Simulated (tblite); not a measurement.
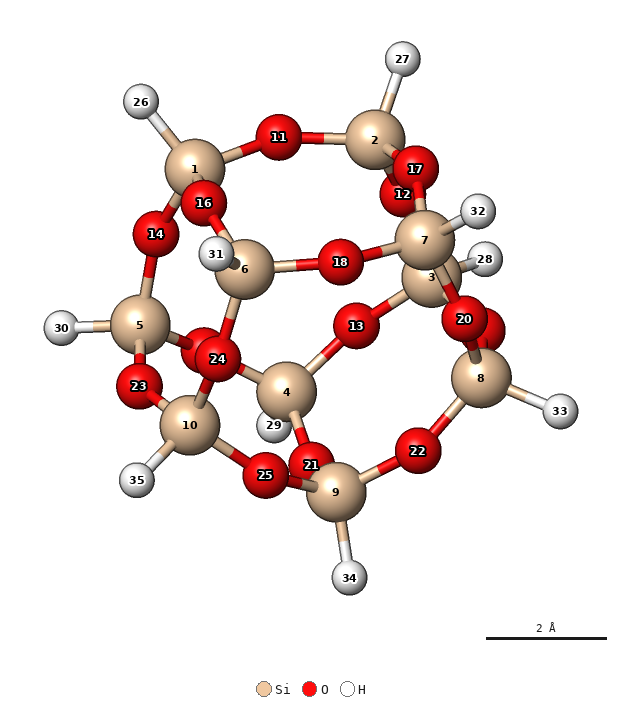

The input geometry (ball-and-stick view, seen at a tilt; atoms are numbered from 1 in the order of the input). Bond lengths as drawn: H–Si 1.45 Å and O–Si 1.61 Å.

# Frequency calculation of Si₁₀H₁₀O₁₅

System: Si₁₀H₁₀O₁₅.
Method: GFN2-xTB harmonic vibrations, gas phase (tblite 0.8.0).

## Input file
```
{"job": {"kind": "ir", "xc": "GFN2-xTB", "basis": "xTB"}, "charge": 0, "multiplicity": 1}
Si     2.660333     0.000405     1.545517
Si     0.822084     2.531172     1.544375
Si    -2.152878     1.564693     1.545451
Si    -2.153013    -1.562719     1.545527
Si     0.821694    -2.529819     1.545868
Si     2.660408     0.000031    -1.544700
Si     0.822366     2.530994    -1.545533
Si    -2.152462     1.564397    -1.545065
Si    -2.152404    -1.563394    -1.544594
Si     0.822100    -2.530655    -1.544109
O      1.821065     1.323974     1.920435
O     -0.696195     2.143240     1.920129
O     -2.253060     0.000955     1.921978
O      1.822190    -1.323666     1.921174
O     -0.696211    -2.140142     1.920713
O      3.128817     0.000128     0.000453
O      0.966821     2.976294    -0.000584
O      1.821737     1.323808    -1.920737
O     -2.531939     1.838985     0.000132
O     -0.695999     2.142945    -1.920816
O     -2.531671    -1.837244     0.000475
O     -2.251335     0.000392    -1.921045
O      0.966951    -2.975428     0.001030
O      1.821757    -1.323910    -1.920451
O     -0.695923    -2.141774    -1.919783
H      3.866097     0.001286     2.342997
H      1.194934     3.677831     2.341822
H     -3.128107     2.274184     2.342792
H     -3.128087    -2.271934     2.342912
H      1.193182    -3.676609     2.343706
H      3.866318     0.000164    -2.342480
H      1.195305     3.676922    -2.343748
H     -3.128416     2.273245    -2.342419
H     -3.127899    -2.271868    -2.342168
H      1.194681    -3.677352    -2.341717
```

The first line tells a small driver script what to run in tblite; the rest is the geometry in Å.

Run on 2 CPU threads, shared host.

Launched with:
```bash
OMP_NUM_THREADS=2 python <driver script> task.json out
```

## The program's output
```
mode    cm-1     km/mol
  1      17.9      0.00
  2      18.5      0.00
  3      27.9      0.00
  4      28.1      0.00
  5      88.5      0.01
  6      88.7      0.02
  7      88.9      0.00
  8      88.9      0.00
  9      92.7      0.00
 10     110.1      0.00
 11     110.1      0.00
 12     111.1      0.00
 13     127.0      0.00
 14     127.0      0.00
 15     160.5      0.00
 16     160.6      0.00
 17     215.1      0.73
 18     215.2      0.68
 19     234.7      0.00
 20     234.8      0.00
 21     251.1      0.00
 22     251.2      0.00
 23     254.7      0.00
 24     268.6      0.00
 25     268.7      0.00
 26     276.4     83.79
 27     281.3      0.00
 28     313.7    338.35
 29     313.7    338.16
 30     321.7      0.00
 31     321.8      0.00
 32     323.3      0.01
 33     323.4      0.01
 34     351.9    427.17
 35     358.0      0.00
 36     358.0      0.01
 37     394.1    253.85
 38     394.2    254.26
 39     434.1      0.00
 40     454.6      0.00
 41     473.6     43.14
 42     473.8     43.58
 43     502.1      9.60
 44     543.5      0.00
 45     543.6      0.00
 46     555.4      0.00
 47     555.5      0.00
 48     615.6      0.00
 49     615.6      0.00
 50     617.5      0.44
 51     617.6      0.12
 52     617.7      0.37
 53     623.9      0.01
 54     623.9      0.00
 55     648.0      0.00
 56     648.1      0.00
 57     652.5      0.00
 58     652.6      0.00
 59     661.2      0.00
 60     664.0      0.00
 61     714.7    754.88
 62     714.7    757.11
 63     719.7    796.31
 64     731.7      0.03
 65     731.8      0.02
 66     732.2      0.00
 67     732.3      0.13
 68     765.7      0.00
 69     765.7      0.00
 70     781.8      0.01
 71     781.8      0.01
 72     784.5     35.10
 73     784.5     34.52
 74     801.0      0.00
 75    1011.5      0.03
 76    1011.7      0.00
 77    1014.8      0.00
 78    1014.9      0.00
 79    1021.1      0.00
 80    1021.6      0.00
 81    1114.8      0.12
 82    1115.0      0.02
 83    1139.5      0.07
 84    1139.7      0.32
 85    1150.2   2647.82
 86    1154.8      0.40
 87    1155.0      3.84
 88    1162.5   2970.77
 89    1162.8   2968.52
 90    2419.5     39.30
 91    2419.8     30.68
 92    2421.7     31.35
 93    2422.2     39.64
 94    2422.5      0.43
 95    2423.8      8.17
 96    2424.9    616.90
 97    2425.5    655.22
 98    2426.7    727.46
 99    2434.7      0.93
```

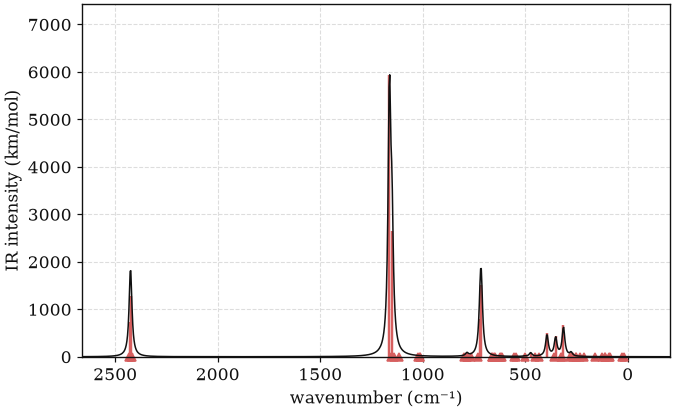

Harmonic infrared spectrum, unscaled: sticks (degenerate modes added up, dark ones marked on the axis) with a Lorentzian envelope of 16 cm⁻¹ full width, scaled to the tallest stick. 99 modes from 18 to 2435 cm⁻¹, none imaginary. The strongest line is at 1163 cm⁻¹ (5939 km/mol).

## Key numbers

```csv
quantity,value
outcome,converged
total energy,−2318.2693 eV
zero-point energy,102.8440 kcal/mol
wall time,14 s (CPU time 19 s)
peak memory,0.16 GiB
```

Hardware: 2 threads of Arm Neoverse N1. The machine was shared with other jobs.
